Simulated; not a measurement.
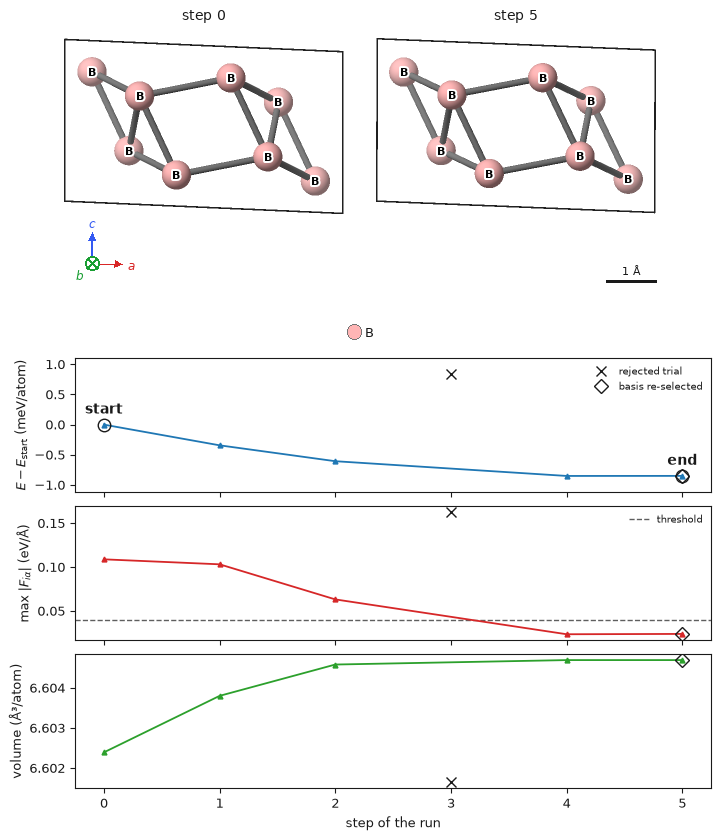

First and last geometry of a relaxation of crystalline B (a generated structure, set up in C2/m) (coarse preliminary run), with the history of the run. The picture is a ball-and-stick view of the conventional cell (2 times the calculation's cell), seen along the b axis. Lengths and directions refer to the drawn axes.

These are results of an electronic-structure code, DFT PBE, scalar-relativistic, plane waves, PAW, not measurements. (plane-wave cutoff 420 eV; k-point mesh 6 × 6 × 6; occupations gaussian; smearing width 0.1 eV; no spin polarisation; cell and atoms relaxed; force threshold 0.04 eV/Å; at most 70 steps)

Read the history and describe the run.

It converged. Over 3 accepted moves (5 points after the start) the energy falls by 0.8 meV per atom. The largest force component goes from 0.11 to 0.024 eV/Å. The pressure goes from 0.10 to −0.01 GPa. The line search rejected the trial step at point 3 of the run. At 1 point the geometry stayed and the basis and grid were re-selected for the new cell (energy shift of less than 0.05 meV per atom at most each time). The largest moves relative to the cell, 0.023 Å, are those of B atoms. The drawn cell changes at constant volume: a unchanged at 5.589 Å, b 2.911 → 2.899 Å (−0.4 %), c 3.250 → 3.264 Å (+0.4 %), β 92.5° → 92.1°. Near-neighbour distances that change, for instance: B–B 1.823 → 1.851 Å, B–B 1.871 → 1.857 Å, B–B 1.700 → 1.708 Å, B–B 1.836 → 1.842 Å. Bond angles that change, for instance: B–B–B 165.0° → 167.1°. The space group stays C2/m (No. 12). Cost: 17 s on 1 thread of Intel(R) Xeon(R) Processor @ 2.50GHz (Skylake/Cascade Lake) (shared host), peak memory 0.33 GiB.
